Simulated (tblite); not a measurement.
Geometry relaxation, with input and output: C$_{5}$H$_{6}$N$_{2}$Si

- system: C$_{5}$H$_{6}$N$_{2}$Si, SMILES N#C[SiH2]n1cccc1
- method: GFN2-xTB geometry optimisation, gas phase (tblite 0.8.0)

It belongs to a series of runs on one base structure; here: constitutional isomer.

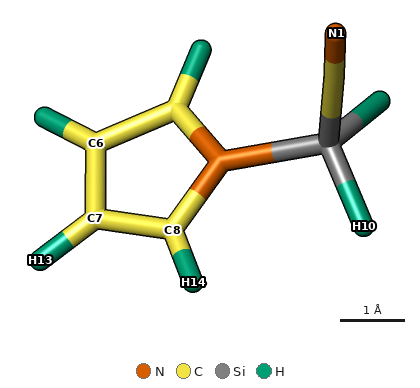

The structure as given in the input (stick view, seen at a tilt; atoms are numbered from 1 in the order of the input). Bond lengths as drawn: C–C 1.37 to 1.39 Å, C–H 1.08 to 1.09 Å, C–N 1.16 to 1.36 Å, C–Si 1.83 Å, H–Si 1.47 to 1.48 Å and N–Si 1.78 Å.

Key numbers:

| quantity | value |
| --- | --- |
| outcome | converged |
| total energy | −579.6478 eV |
| hardware | 1 CPU thread, shared host |
| wall time | 1.1 s |
| peak memory | 0.18 GiB |

Input:
```
{"job": {"kind": "relax", "xc": "GFN2-xTB", "basis": "xTB"}, "charge": 0, "multiplicity": 1}
N     -2.997600     2.465000     0.446700
C     -2.568300     1.399600     0.261200
Si    -1.841300    -0.256500    -0.001900
N     -0.061700    -0.212800    -0.047600
C      0.737700    -0.296700     1.043600
C      2.068400    -0.241400     0.642200
C      2.017300    -0.125900    -0.734800
C      0.712500    -0.110700    -1.159400
H     -2.352700    -1.155100     1.058600
H     -2.276500    -0.697600    -1.335400
H      0.365900    -0.386800     2.058300
H      2.947500    -0.280300     1.269500
H      2.914600    -0.061500    -1.345000
H      0.333800    -0.039600    -2.178300
```

The first line tells a small driver script what to run in tblite; the rest is the geometry in Å.

Run as:
```bash
OMP_NUM_THREADS=1 python <driver script> task.json out
```

The program's output:
```
step      E/eV     max force
  0    -579.44993    3.128
  1    -579.35010    9.105
  2    -579.56271    1.648
  3    -579.59667    0.822
  4    -579.61232    0.263
  5    -579.61904    0.298
  6    -579.62820    0.359
  7    -579.63319    0.173
  8    -579.63615    0.166
  9    -579.63924    0.157
 10    -579.64152    0.153
 11    -579.64269    0.070
 12    -579.64320    0.062
 13    -579.64362    0.075
 14    -579.64410    0.078
 15    -579.64455    0.073
 16    -579.64488    0.044
 17    -579.64509    0.039
 18    -579.64522    0.038
 19    -579.64532    0.031
 20    -579.64540    0.025
 21    -579.64548    0.032
 22    -579.64557    0.038
 23    -579.64567    0.033
 24    -579.64576    0.030
 25    -579.64586    0.029
 26    -579.64596    0.038
 27    -579.64608    0.046
 28    -579.64624    0.039
 29    -579.64641    0.043
 30    -579.64659    0.042
 31    -579.64674    0.031
 32    -579.64685    0.032
 33    -579.64694    0.028
 34    -579.64701    0.028
 35    -579.64706    0.024
 36    -579.64711    0.020
 37    -579.64716    0.022
 38    -579.64722    0.026
 39    -579.64729    0.026
 40    -579.64733    0.016
 41    -579.64736    0.015
 42    -579.64738    0.014
 43    -579.64742    0.024
 44    -579.64748    0.031
 45    -579.64754    0.026
 46    -579.64759    0.016
 47    -579.64762    0.016
 48    -579.64767    0.029
 49    -579.64772    0.036
 50    -579.64777    0.026
 51    -579.64780    0.011
 52    -579.64781    0.008
```

Trajectory as extended XYZ (Å, eV, eV/Å), 7 of the 53 frames kept, from step=0 to step=52:
```
14
Properties=species:S:1:pos:R:3:forces:R:3 step=0 energy=-579.44993
N    -2.9976    2.4650    0.4467    0.7270  -1.9820  -0.3680
C    -2.5683    1.3996    0.2612   -0.9400   2.9240   0.5900
Si   -1.8413   -0.2565   -0.0019    0.6720  -1.3070  -0.3340
N    -0.0617   -0.2128   -0.0476   -1.8450  -0.0730   0.2000
C     0.7377   -0.2967    1.0436    1.4740   0.0170   0.6940
C     2.0684   -0.2414    0.6422   -1.3210  -0.1160   1.2680
C     2.0173   -0.1259   -0.7348    0.8070   0.1510  -1.6540
C     0.7125   -0.1107   -1.1594    0.9150   0.0540  -0.3530
H    -2.3527   -1.1551    1.0586    0.2840   0.2650  -0.1470
H    -2.2765   -0.6976   -1.3354    0.0950   0.0720   0.0860
H     0.3659   -0.3868    2.0583   -0.1080   0.0420  -0.4640
H     2.9475   -0.2803    1.2695   -0.3140  -0.0020  -0.1720
H     2.9146   -0.0615   -1.3450   -0.4500  -0.0120  -0.0320
H     0.3338   -0.0396   -2.1783    0.0050  -0.0320   0.6860
14
Properties=species:S:1:pos:R:3:forces:R:3 step=9 energy=-579.63924
N    -3.0035    2.4536    0.4434    0.0850  -0.1170   0.0060
C    -2.5278    1.4238    0.2787   -0.0510   0.1470  -0.0180
Si   -1.8279   -0.2843   -0.0314    0.0580  -0.0670  -0.0190
N    -0.0803   -0.2247   -0.0374   -0.0910   0.0040   0.0040
C     0.7431   -0.2948    1.0592    0.1180  -0.0180   0.0030
C     2.0411   -0.2384    0.6536   -0.0560  -0.0110   0.1040
C     2.0361   -0.1222   -0.7567    0.0080   0.0040  -0.0370
C     0.7332   -0.1150   -1.1397   -0.0570  -0.0010  -0.0830
H    -2.2985   -1.1344    1.0628    0.0940   0.0250  -0.0090
H    -2.2660   -0.7001   -1.3618    0.0370   0.0220   0.0030
H     0.3322   -0.3843    2.0457   -0.0040   0.0030  -0.0050
H     2.9099   -0.2817    1.2773    0.0430   0.0090   0.0720
H     2.8985   -0.0578   -1.3971   -0.1220  -0.0020   0.0840
H     0.3092   -0.0403   -2.1186   -0.0620   0.0040  -0.1040
14
Properties=species:S:1:pos:R:3:forces:R:3 step=17 energy=-579.64509
N    -2.9856    2.4534    0.4530    0.0290   0.0050  -0.0050
C    -2.5198    1.4243    0.2641   -0.0200   0.0250   0.0230
Si   -1.8260   -0.2876   -0.0380   -0.0140  -0.0240  -0.0050
N    -0.0854   -0.2282   -0.0374   -0.0210   0.0010  -0.0040
C     0.7378   -0.2990    1.0596    0.0060   0.0020   0.0130
C     2.0341   -0.2393    0.6572   -0.0010   0.0090   0.0250
C     2.0241   -0.1222   -0.7542    0.0310   0.0080  -0.0170
C     0.7228   -0.1160   -1.1423   -0.0020  -0.0040  -0.0210
H    -2.2569   -1.1323    1.0720    0.0010  -0.0050   0.0080
H    -2.2511   -0.6960   -1.3727   -0.0060  -0.0130  -0.0100
H     0.3256   -0.3848    2.0453   -0.0190  -0.0070   0.0100
H     2.9014   -0.2759    1.2860    0.0150   0.0010   0.0080
H     2.8826   -0.0550   -1.3925    0.0110   0.0040  -0.0040
H     0.2956   -0.0418   -2.1223   -0.0110  -0.0010  -0.0200
14
Properties=species:S:1:pos:R:3:forces:R:3 step=26 energy=-579.64596
N    -2.9579    2.4628    0.4540    0.0060  -0.0090   0.0070
C    -2.5201    1.4205    0.2711    0.0200   0.0300  -0.0110
Si   -1.8304   -0.2924   -0.0395    0.0070  -0.0340   0.0010
N    -0.0887   -0.2302   -0.0417   -0.0100   0.0020  -0.0010
C     0.7326   -0.2974    1.0573    0.0050  -0.0070   0.0090
C     2.0302   -0.2334    0.6588   -0.0150  -0.0040   0.0100
C     2.0228   -0.1175   -0.7533    0.0120   0.0020  -0.0100
C     0.7221   -0.1165   -1.1448    0.0010   0.0030  -0.0100
H    -2.2487   -1.1367    1.0763   -0.0090  -0.0040  -0.0050
H    -2.2541   -0.7050   -1.3744   -0.0080   0.0020   0.0150
H     0.3150   -0.3891    2.0403   -0.0030   0.0030   0.0180
H     2.8977   -0.2706    1.2881   -0.0080   0.0090   0.0020
H     2.8835   -0.0500   -1.3889    0.0030   0.0080  -0.0050
H     0.2952   -0.0450   -2.1253    0.0000   0.0010  -0.0200
14
Properties=species:S:1:pos:R:3:forces:R:3 step=35 energy=-579.64706
N    -2.9064    2.4712    0.4614    0.0090  -0.0060   0.0010
C    -2.4910    1.4209    0.2720   -0.0120   0.0070   0.0010
Si   -1.8352   -0.3056   -0.0388    0.0060  -0.0140  -0.0090
N    -0.0938   -0.2385   -0.0510   -0.0040  -0.0130   0.0050
C     0.7224   -0.2991    1.0522    0.0050  -0.0050   0.0080
C     2.0212   -0.2244    0.6604   -0.0060   0.0020   0.0060
C     2.0200   -0.1081   -0.7519    0.0050   0.0020  -0.0050
C     0.7211   -0.1175   -1.1503   -0.0010  -0.0080  -0.0010
H    -2.2518   -1.1498    1.0790    0.0000   0.0180  -0.0160
H    -2.2743   -0.7230   -1.3669   -0.0030   0.0070   0.0070
H     0.3000   -0.3919    2.0332    0.0030  -0.0020   0.0120
H     2.8841   -0.2528    1.2962    0.0020   0.0060  -0.0050
H     2.8830   -0.0327   -1.3836    0.0020   0.0070  -0.0010
H     0.3001   -0.0491   -2.1339   -0.0060  -0.0010  -0.0030
14
Properties=species:S:1:pos:R:3:forces:R:3 step=43 energy=-579.64742
N    -2.8861    2.4740    0.4658    0.0010  -0.0060  -0.0030
C    -2.4832    1.4199    0.2701   -0.0010   0.0200   0.0030
Si   -1.8361   -0.3089   -0.0433   -0.0080  -0.0230   0.0010
N    -0.0944   -0.2504   -0.0517   -0.0170  -0.0010   0.0040
C     0.7209   -0.3042    1.0529    0.0070   0.0020  -0.0020
C     2.0192   -0.2199    0.6612   -0.0030   0.0010   0.0080
C     2.0188   -0.1042   -0.7510    0.0050   0.0030  -0.0060
C     0.7204   -0.1234   -1.1505   -0.0060   0.0020   0.0020
H    -2.2570   -1.1474    1.0767   -0.0010   0.0070  -0.0090
H    -2.2849   -0.7253   -1.3687    0.0140   0.0090   0.0100
H     0.2996   -0.3952    2.0349    0.0010  -0.0100  -0.0050
H     2.8823   -0.2407    1.2967    0.0060   0.0040   0.0030
H     2.8819   -0.0209   -1.3816    0.0010   0.0030  -0.0010
H     0.2982   -0.0541   -2.1336    0.0000  -0.0110  -0.0040
14
Properties=species:S:1:pos:R:3:forces:R:3 step=52 energy=-579.64781
N    -2.8631    2.4801    0.4683    0.0010   0.0010  -0.0040
C    -2.4695    1.4231    0.2702   -0.0020   0.0030   0.0040
Si   -1.8384   -0.3122   -0.0440   -0.0010  -0.0020   0.0010
N    -0.0964   -0.2670   -0.0508   -0.0020   0.0000  -0.0020
C     0.7198   -0.3102    1.0536    0.0000  -0.0080  -0.0020
C     2.0170   -0.2099    0.6620   -0.0010  -0.0040   0.0020
C     2.0150   -0.0956   -0.7506    0.0020  -0.0010   0.0010
C     0.7169   -0.1317   -1.1498    0.0010  -0.0020   0.0000
H    -2.2709   -1.1458    1.0744    0.0010  -0.0020  -0.0030
H    -2.2835   -0.7203   -1.3725    0.0040   0.0020   0.0020
H     0.2996   -0.4134    2.0348    0.0020   0.0060   0.0000
H     2.8807   -0.2202    1.2973    0.0000   0.0040   0.0010
H     2.8772   -0.0024   -1.3812   -0.0010   0.0010  -0.0010
H     0.2949   -0.0748   -2.1339   -0.0020   0.0020   0.0010
```

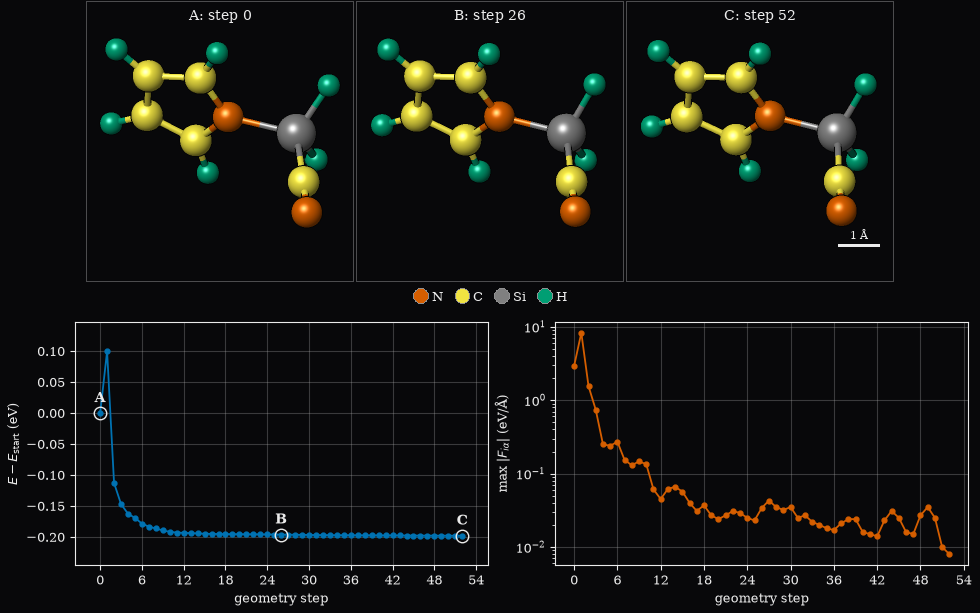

Frames of the relaxation (ball-and-stick view, seen at a tilt) above the curves, on which the letters mark them (steps are counted from 0).

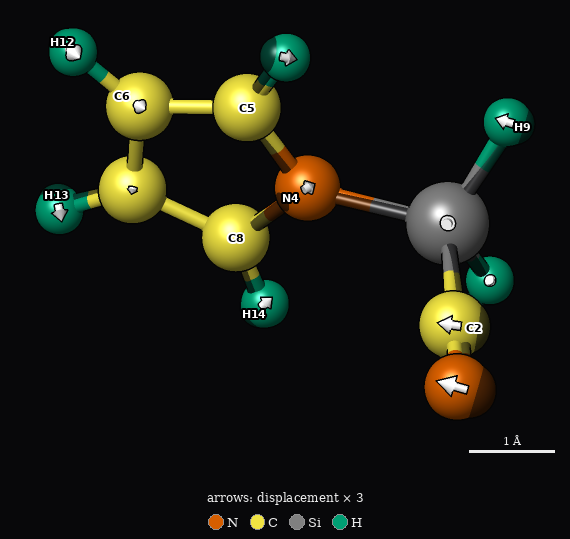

Start (faint) and end (solid) with the displacements as white arrows, magnified 3 times (ball-and-stick view, seen at a tilt). The two geometries are laid on each other by the best rigid fit. N1 moves most after the best rigid fit: 0.14 Å. By element the largest moves are N 0.14 Å, C 0.10 Å, H 0.09 Å, Si 0.07 Å. Distances before and after: C2–Si3 1.828 → 1.873 Å, Si3–N4 1.781 → 1.743 Å, C6–C7 1.383 → 1.417 Å, C5–C6 1.391 → 1.359 Å. Among the angles that change: H9–Si3–H10 111.4° → 116.6°, N4–C8–H14 124.9° → 120.4°, C6–C7–H13 122.2° → 126.3°. After 52 geometry steps the energy has fallen by 0.198 eV. The largest force component goes from 2.9 to 0.008 eV/Å. (Atoms are counted from 1 in the order of the input.)

Hardware: one thread of Intel Xeon at 2.5 GHz. The machine was shared with other jobs.
